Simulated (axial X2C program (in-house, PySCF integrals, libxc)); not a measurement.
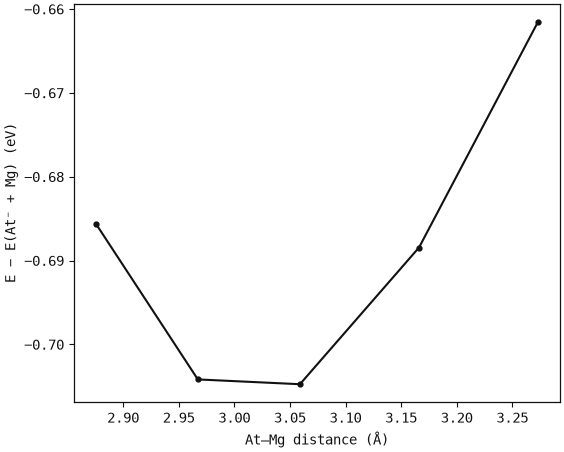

Energy at 5 bond lengths, for one set of occupations held fixed; the line joins the points. A polynomial of degree 3 through 5 points gives rₑ = 3.013 Å, ωₑ = 152.5 cm⁻¹ and Bₑ = 0.08627 cm⁻¹. The minimum lies 0.71 eV below At⁻ + Mg, each computed as one determinant at the same level.

# Run report: AtMg⁻, relativistic diatomic calculation

AtMg⁻, single determinant with M_S = 0 and |Λ| = 0. Computed at this level: PBE0, spin-free X2C-1e, At dyall-acv3z, Mg dyall-av3z (cores contracted) (axial X2C program (in-house, PySCF integrals, libxc)).

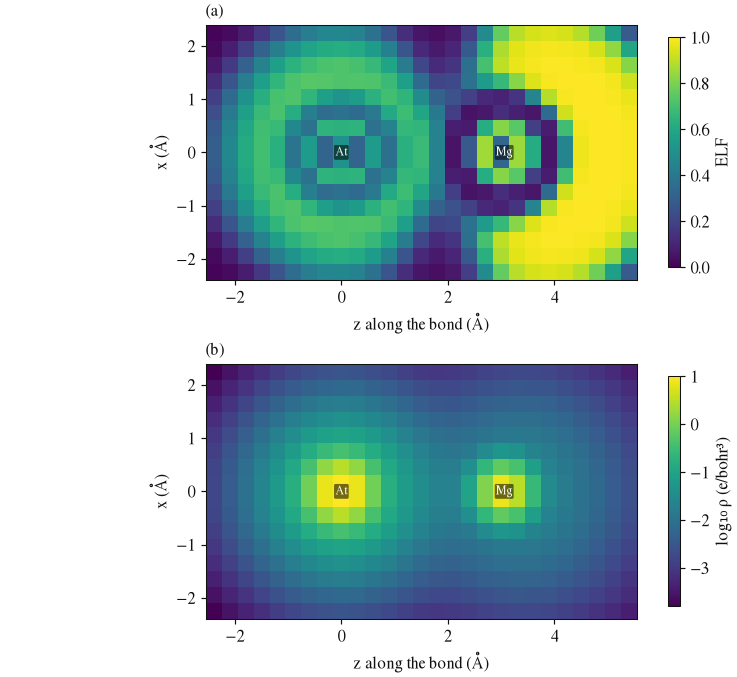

(a) electron localisation function; (b) electron density on a logarithmic scale, in a plane that holds the axis, at 3.06 Å, on points 0.3 Å apart (one half computed, the other mirrored); the structure near the nuclei is finer than these points.

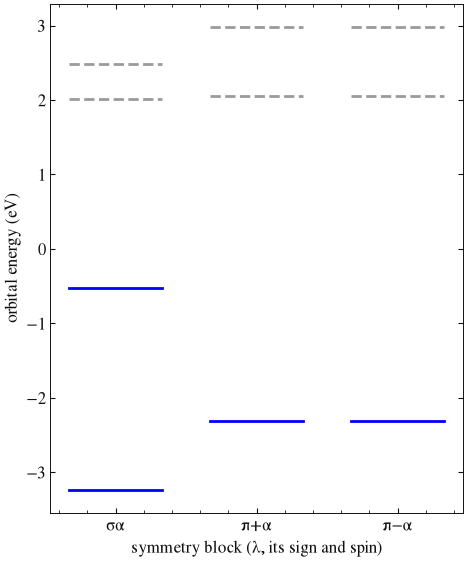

Orbital energies near the frontier at 3.06 Å, filled (solid) and empty (dashed); a label such as π−α means λ = −1 and α spin, and the β levels equal the α ones. The highest filled orbital (σα; 59 % Mg s, 16 % Mg p) lies at −0.53 eV, the lowest empty one (σα; 89 % Mg p, 10 % Mg s) at 2.02 eV.

These pictures come from the run below.

The input:
```
{"zs": [85, 12], "q": -1, "bas": ["dyall-acv3z", "dyall-av3z"], "levels": ["PBE0", "HF", "LDA"], "cc": true, "r0": 2.86, "thr": -1.0, "nmax": 90, "npts": 10, "nst": 2, "ntry": 6}
```

The line is the task of a batch: nuclear charges, charge, bases, the levels to run, a first guess of the distance and further settings. This report covers PBE0 without spin-orbit coupling. The log is that of the reference distance 3.059 Å, started from orbitals converged before.

Launched within a batch (the task file carries these settings):
```bash
python <driver script> task.json out
```

Output:
```
spin-free X2C-1e  PBE0
basis functions 259  fitting functions 1257  grid points 5085
iter        total energy     max residual
   1     -23074.083540934     1.18e-05
   2     -23074.083540934     1.40e-05
converged
one-electron -31873.05651993  Coulomb 9060.08822436  exact exchange -107.73545330  xc functional -329.82985913  nuclear repulsion 176.45006706
```

The points of the curve:

| R (Å) | E (hartree) | dipole (D; origin at the first atom, positive when the second is positive) | highest filled (eV) | lowest empty (eV) |
| --- | --- | --- | --- | --- |
| 2.876 | −23074.082837 | −8.16 | −0.34 | 2.03 |
| 2.967 | −23074.083520 | −7.83 | −0.44 | 2.02 |
| 3.059 | −23074.083541 | −7.51 | −0.53 | 2.02 |
| 3.166 | −23074.082942 | −7.13 | −0.64 | 2.01 |
| 3.273 | −23074.081952 | −6.76 | −0.75 | 1.99 |

Key numbers:

- outcome: converged
- bond length rₑ: 3.013 Å
- ωₑ: 152.5 cm⁻¹
- energy at the minimum: −23074.08360 hartree
- depth below the fragments: 0.71 eV
- hardware: 1 CPU thread, shared host
- wall time: 3.8 s

Notes:

Limits: 5 of the 10 points asked for were kept.
